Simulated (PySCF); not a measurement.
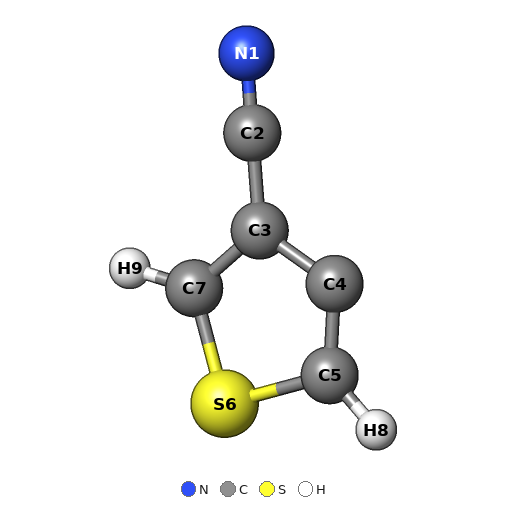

State: neutral, doublet. The computed structure is the end point of a GFN2-xTB optimisation. No frequency run is at hand to confirm it as a minimum. Computed with UKS B3LYP, pcH-1 on C H N S, non-relativistic (PySCF 2.14.0). Fermi-contact and spin-dipolar terms alone, no spin-orbit part.

> Which nucleus has the largest dipolar (anisotropic) hyperfine coupling?

13C at C4: principal values −77.6, −60.5, 138.0 MHz.

List the isotropic and dipolar parts for the most strongly coupled nuclei, one of each equivalent set.

| atom | isotope | a_iso (MHz) | dipolar part (MHz) |
| --- | --- | --- | --- |
| C4 | 13C | 452.1 | −77.6, −60.5, 138.0 |
| S6 | 33S | 5.9 | −12.8, −12.2, 25.0 |
| C5 | 13C | 50.2 | −14.8, −1.9, 16.7 |
| C3 | 13C | 39.4 | −10.0, −3.7, 13.7 |
| H8 | 1H | 37.0 | −5.5, −4.6, 10.0 |
| H9 | 1H | 8.7 | −2.9, −1.5, 4.4 |
| C7 | 13C | 58.0 | −3.3, −0.4, 3.7 |
| C2 | 13C | 9.5 | −1.5, −1.0, 2.5 |

The PySCF run behind this (9 atoms in its input) took 39 s of wall time on one thread of Arm Neoverse V2, with a peak memory of 0.7 GiB. The host was shared with other jobs, which can slow a run.
